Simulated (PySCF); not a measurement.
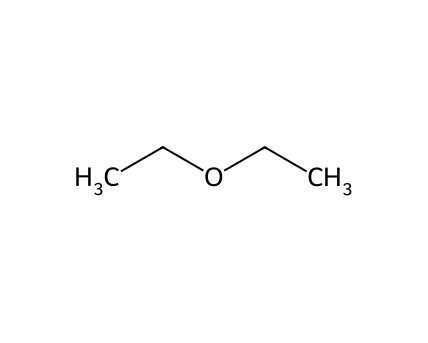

(Drawn from a calculation with PySCF.)

Skeletal drawing of a molecule.

Question: Write the SMILES.

Answer: CCOCC

Question: What is the molecular formula?

Answer: C4H10O.

Timing: the PBE0-D3(BJ)/def2-SVP geometry optimisation behind this (15 atoms in its input) took 43 s (wall time) on one thread of Intel Xeon Platinum 8259CL, with a peak memory of 0.51 GiB. The host was shared with other jobs.
